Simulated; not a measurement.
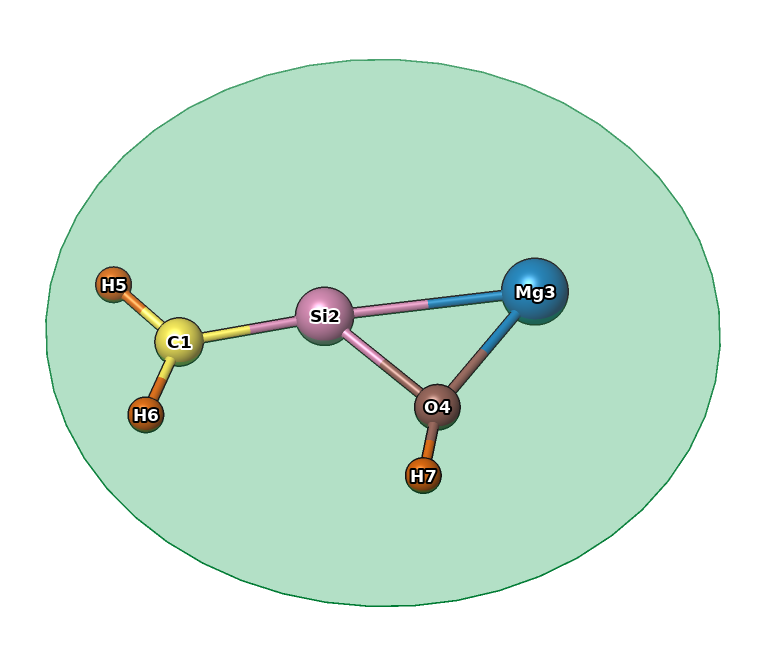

A disc through the centre of mass is drawn in. Atoms fade into the background with distance from the viewer. State: charge +1, singlet. Computed geometry: PBE0-D4/def2-TZVP optimisation. No frequency run is at hand to confirm it as a minimum.

Question: Is the plane of the disc a mirror plane of the structure?

Answer: Yes. The reflection leaves C1, Si2, Mg3, O4, H5, H6, H7 in place. The point group is Cs.

Cost: the PBE0-D4/def2-TZVP run behind this (7 atoms in its input) took 44 s on 2 threads of Arm Neoverse V1. The host was shared, so the time is rough. The program was a development build.
